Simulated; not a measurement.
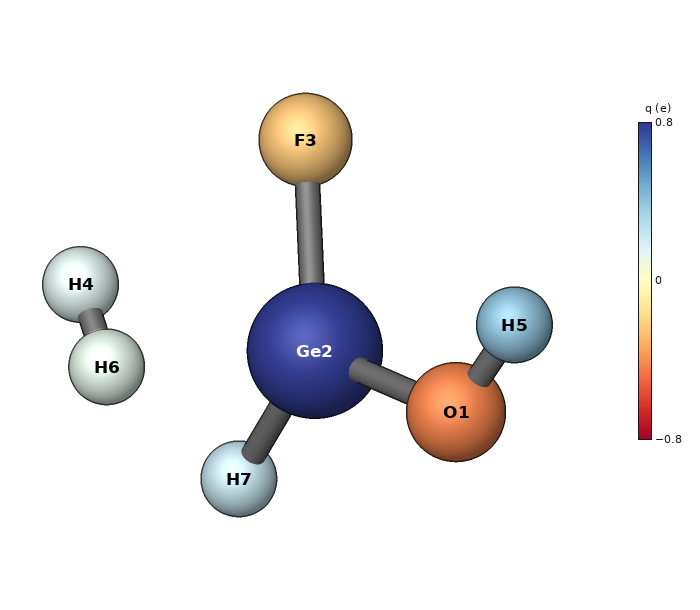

Atoms are coloured by their Mulliken charges. State: charge +1, singlet. The computed structure is the end point of a PBE0-D4/def2-TZVP optimisation. No frequency run is at hand to confirm it as a minimum. Level of theory: RKS PBE0-D4/def2-TZVP.

> Which atom carries the highest charge (most positive or least negative)?

Ge2 (0.77 e).

> And the lowest?

O1 (−0.41 e).

Give the Mulliken charges atom by atom.

```tsv
atom	value (e)
O1	−0.41
Ge2	0.77
F3	−0.23
H4	0.14
H5	0.39
H6	0.12
H7	0.22
```

Mulliken values depend strongly on the basis set and can even reverse the polarity of a bond.

Time and hardware: the PBE0-D4/def2-TZVP run behind this (7 atoms in its input) needed 8.5 s of wall time on 2 threads of AMD EPYC 9B45. The host was shared, so the time is rough. The program was a development build.
